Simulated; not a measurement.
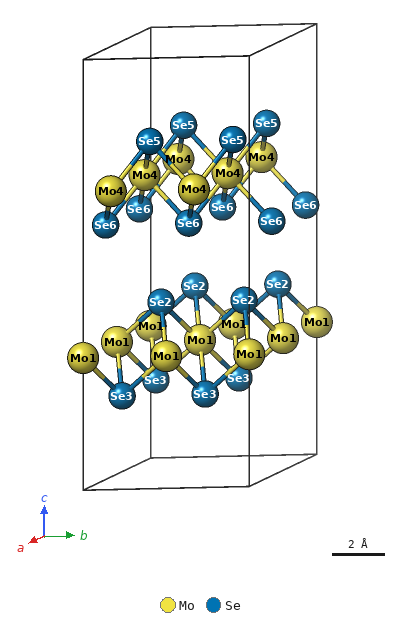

*The structure (ball-and-stick view of the 2 × 2 repeat of the cell, with the vacuum cut short, seen slightly off an axis; atoms are numbered from 1 in the order of the input).*

Near neighbours in the crystal (not all of them lie inside the picture): Mo has 6 Se at 2.55 Å; Se has 3 Mo at 2.55 Å.

## Run report: MoSe$_{2}$, single-point calculation

The run: single-point calculation of MoSe$_{2}$ (slab, 6 atoms in the cell). Method and program: DFT, PBE-sol, dispersion d3bj, plane waves, PAW, PAW set soft_1.

## Input
```yaml
crystal:
  lattice:
    - [3.2339993726, 0.0, 0.0]
    - [-1.6169996863, 2.8007256125, 0.0]
    - [0.0, 0.0, 24.4440466297]
  atoms:
    - { symbol: Mo, position: [0.0, 0.0, 0.2551137196] }
    - { symbol: Se, position: [0.3333333333, 0.6666666667, 0.3261335341] }
    - { symbol: Se, position: [0.6666666667, 0.3333333333, 0.1840939051] }
    - { symbol: Mo, position: [1.0, 1.3333333333, 0.5243826919] }
    - { symbol: Se, position: [0.6666666667, 0.6666666667, 0.5954025064] }
    - { symbol: Se, position: [0.3333333333, 1.0, 0.4533628774] }
basis:
  ecutwfc: 420
kpoints:
  mp_grid: { grid: [12, 12, 1] }
hamiltonian:
  xc: PBE-sol
  pseudopotentials: { kind: paw, paw: { folder: soft_1 } }
  dispersion: d3bj
scf:
  occupations: { method: gaussian, width: 0.1 }
  max_iter: 75
output:
  forces: true
  eigenvalues: true
efield:
  axis: 3
  dipole_correction: true
  ramp_width: 0.04
```

Launch command:
```bash
dft run input.yaml --threads 4 --pin off --max-ram 12288MiB --backend cpu --events-out ev --progress --plain --runs-dir out
```

## Log
```
Error: YAML parse error: error: line 18 column 7: hamiltonian.xc: unknown variant `PBE-sol`, expected one of `lda`, `lda-pw`, `pw92`, `pbe`, `pbesol`, `rpbe`, `revpbe`, `blyp`, `pbe0`, `revpbe0`, `b3lyp`, `b3lyp5`, `hse06`, `wpbeh`, `hiss`, `lc_wpbe`, `cam_b3lyp`, `hf`, `r2scan`, `r2scanh`, `r2scan0`, `r2scan50`
  --> <input>:18:7
   |
16 |   mp_grid: { grid: [12, 12, 1] }
17 | hamiltonian:
18 |   xc: PBE-sol
   |       ^ hamiltonian.xc: unknown variant `PBE-sol`, expected one of `lda`, `lda-pw`, `pw92`, `pbe`, `pbesol`, `rpbe`, `revpbe`, `blyp`, `pbe0`, `revpbe0`, `b3lyp`, `b3lyp5`, `hse06`, `wpbeh`, `hiss`, `lc_wpbe`, `cam_b3lyp`, `hf`, `r2scan`, `r2scanh`, `r2scan0`, `r2scan50`
19 |   pseudopotentials: { kind: paw, paw: { folder: soft_1 } }
20 |   dispersion: d3bj
   |
```

## What the run reported

```tsv
quantity	value
outcome	refused by the program
hardware	4 threads of Intel Xeon (Sapphire Rapids), 32 GiB of memory available, shared host
```

## What went wrong

This input holds a deliberate fault: an unknown functional (`hamiltonian.xc`). The program refused the input: “YAML parse error: error: line 18 column 7: hamiltonian.xc: unknown variant `PBE-sol`, expected one of `lda`, `lda-pw`, `pw92`, `pbe`, `pbesol`, `rpbe`, `revpbe`, `blyp`, `pbe0`, `revpbe0`, `b3lyp`, `b3lyp5`, `hse06`, `wpbeh`, `hiss`, `lc_wpbe`, `cam_b3lyp`, `hf`, `r2scan`, `r2scanh`, `r2scan0`, `r2scan50` …”

The run behind this (6 atoms in its input) lasted 0.03 s of wall time on 4 threads of Intel Xeon Platinum 8488C (Sapphire Rapids). The machine was shared with other jobs. The program was a development build.
